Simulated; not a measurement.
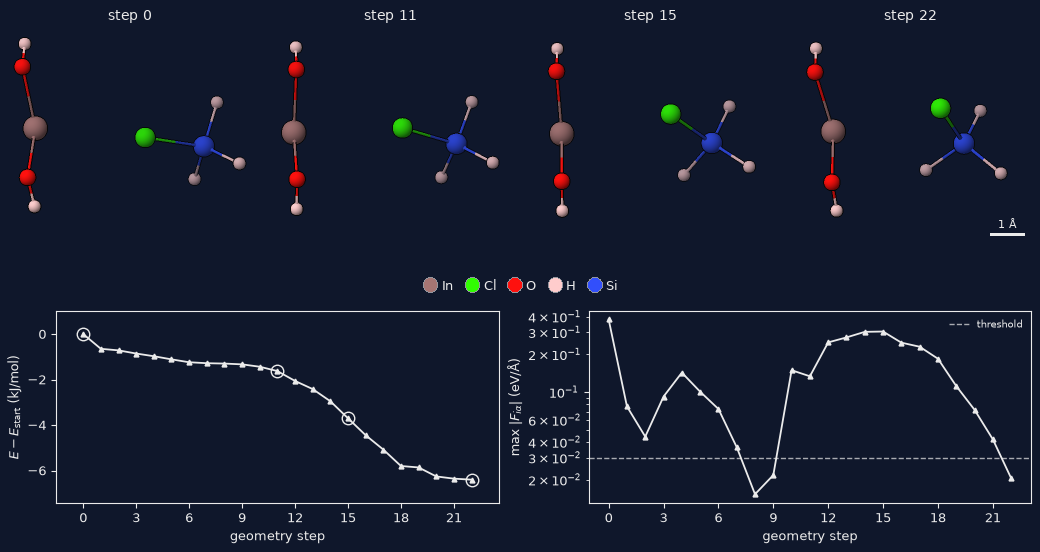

Frames of a relaxation of InSiH$_{5}$O$_{2}$Cl (multiplicity 2), marked on the history of the run. The picture is a ball-and-stick view, seen at a tilt.

The run was meant to prepare an end point of a later path (reaction) calculation, from a guessed geometry; whether the relaxed structure still is that end point isn't judged here.

Level of theory: UKS PBE/def2-SVP. Settings: collinear spin; force threshold 0.03 eV/Å; at most 50 steps.

What happens along the run?

Answer. Over 22 geometry steps the energy falls by 6.40 kJ/mol. The largest force component goes from 0.38 to 0.021 eV/Å. The forces were under the threshold at step 8 (counted from 0), but the run went on from there. The atom that moves furthest after the best rigid fit is an H atom (1.79 Å). Largest moves by element: H 1.79 Å, Cl 1.41 Å, O 0.92 Å, Si 0.76 Å, In 0.74 Å. Near-neighbour distances that change, for instance: Cl–In 3.639 → 3.310 Å, Cl–Si 2.118 → 2.098 Å. From step 0 to 11: O and H atoms move most (0.47 Å), energy −1.63 kJ/mol. From step 11 to 15: Cl and H atoms move most (0.62 Å), energy −2.07 kJ/mol. From step 15 to 22: an H atom moves most (0.71 Å), energy −2.70 kJ/mol.

| step | E − E(0), kJ/mol | largest force component, eV/Å |
| --- | --- | --- |
| 0 | 0.00 | 0.3805 |
| 1 | -0.65 | 0.0769 |
| 2 | -0.72 | 0.0442 |
| 3 | -0.86 | 0.0922 |
| 4 | -0.97 | 0.1432 |
| 5 | -1.11 | 0.1009 |
| 6 | -1.24 | 0.0734 |
| 7 | -1.28 | 0.0364 |
| 8 | -1.30 | 0.0153 |
| 9 | -1.33 | 0.0218 |
| 10 | -1.44 | 0.1498 |
| 11 | -1.63 | 0.1340 |
| 12 | -2.06 | 0.2498 |
| 13 | -2.42 | 0.2737 |
| 14 | -2.95 | 0.3032 |
| 15 | -3.70 | 0.3050 |
| 16 | -4.45 | 0.2485 |
| 17 | -5.08 | 0.2307 |
| 18 | -5.80 | 0.1849 |
| 19 | -5.86 | 0.1120 |
| 20 | -6.26 | 0.0723 |
| 21 | -6.36 | 0.0420 |
| 22 | -6.40 | 0.0206 |

Limits of the set-up: the start holds two separate molecules, 3.6 Å apart at their closest, whose relative position is a soft coordinate and is computed without a dispersion correction.

The PBE/def2-SVP relaxation behind this (10 atoms in its input) took 53 s of wall time on 4 threads of Arm Neoverse V1, with a peak memory of 0.2 GiB. Launch command: `dft run input.yaml --threads 4 --pin off --max-ram 5120MiB --backend cpu --events-out ev --progress --plain --runs-dir out`. The host was shared with other jobs. The program was a development build.
